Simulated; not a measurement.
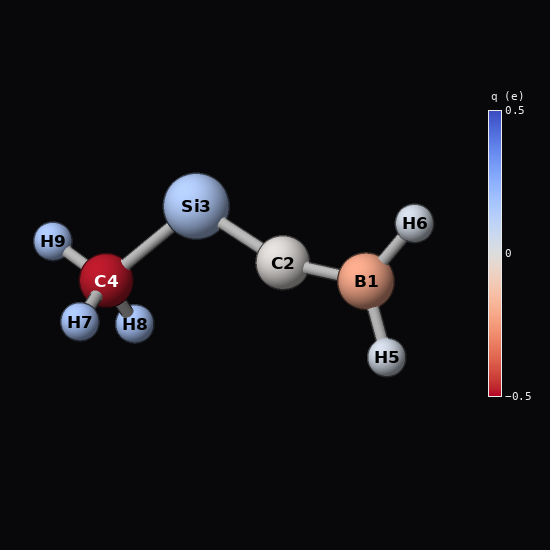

Atoms are coloured by their Mulliken charges. The geometry was computed by an optimisation with PBE0-D4/def2-TZVP. No frequency run is at hand to confirm it as a minimum. Properties computed with RKS PBE0-D4/def2-TZVP.

Give the Mulliken charges atom by atom.

```csv
atom,value (e)
B1,−0.21
C2,−0.01
Si3,0.14
C4,−0.48
H5,0.04
H6,0.04
H7,0.16
H8,0.16
H9,0.16
```

Mulliken values depend strongly on the basis set and can even reverse the polarity of a bond.

The PBE0-D4/def2-TZVP run behind this (9 atoms in its input) took 34 s on 2 threads of Arm Neoverse V2. The host was shared, and the program was a development build.
